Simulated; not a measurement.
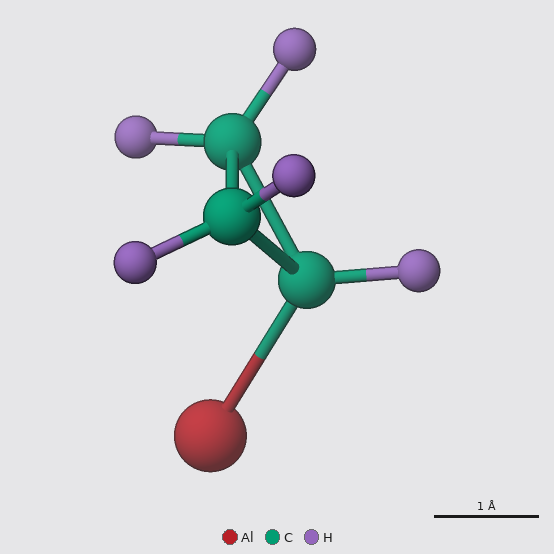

Every bond is drawn as one stick, whatever its order.

Computed geometry: PBE0-D4/def2-TZVP optimisation. No frequency run is at hand to confirm it as a minimum.

Description:

The molecule is C₃H₅Al. This geometry has Cs symmetry.

The parts below concern this one geometry. Atoms keep their numbers from picture to picture.

Dipole moment

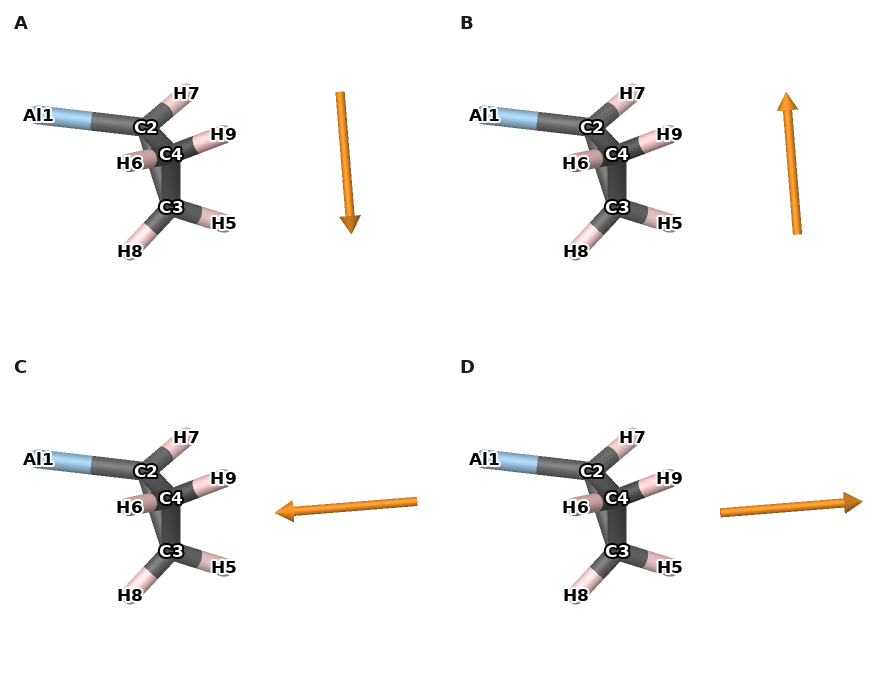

The same molecule four times, each with an arrow. No frequency run is at hand to confirm it as a minimum. Properties computed with RKS PBE0-D4/def2-TZVP.

Which arrow points along the dipole moment, from the negative to the positive end?

D. The dipole moment is 1.08 D; it points from the side of Al1 to the side of H5, H9 (the outermost atoms at the two ends).

Electronic properties

No frequency run is at hand to confirm it as a minimum. Method: RKS PBE0-D4/def2-TZVPP.

Give the dispersion correction at this level.

−16.1 kJ/mol.

Give the HOMO energy (Kohn–Sham orbital) at this level.

−5.61 eV.

What is the HOMO–LUMO gap?

4.19 eV.

Charges

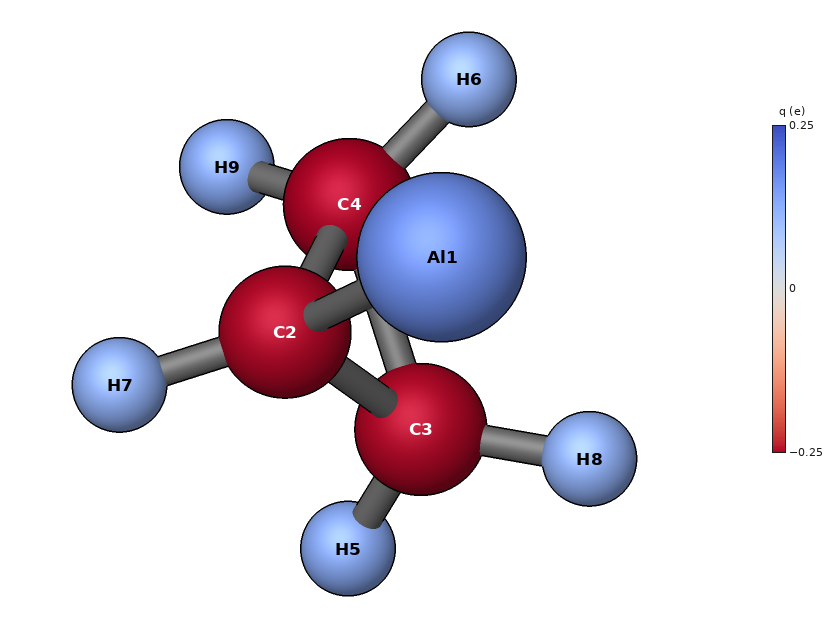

Atoms are coloured by their Mulliken charges. No frequency run is at hand to confirm it as a minimum. Properties computed with RKS PBE0-D4/def2-TZVP.

List the Mulliken charges.

```tsv
atom	value (e)
Al1	0.16
C2	−0.25
C3	−0.25
C4	−0.25
H5	0.12
H6	0.11
H7	0.11
H8	0.11
H9	0.12
```

Mulliken values depend strongly on the basis set and can even reverse the polarity of a bond.

Wall time of the runs with 9 atoms in the input: PBE0-D4/def2-TZVPP, 1.2 s; PBE0-D4/def2-TZVP, 10 s. They ran on 2 threads of AMD EPYC 9R45. Launch command: `dft run in.yaml --threads 2 --pin off --events-out ev --progress --plain --max-ram 4352MiB`. The times give a sense of scale, and aren't a controlled comparison. The hosts were shared, so the times are rough. The program was a development build.
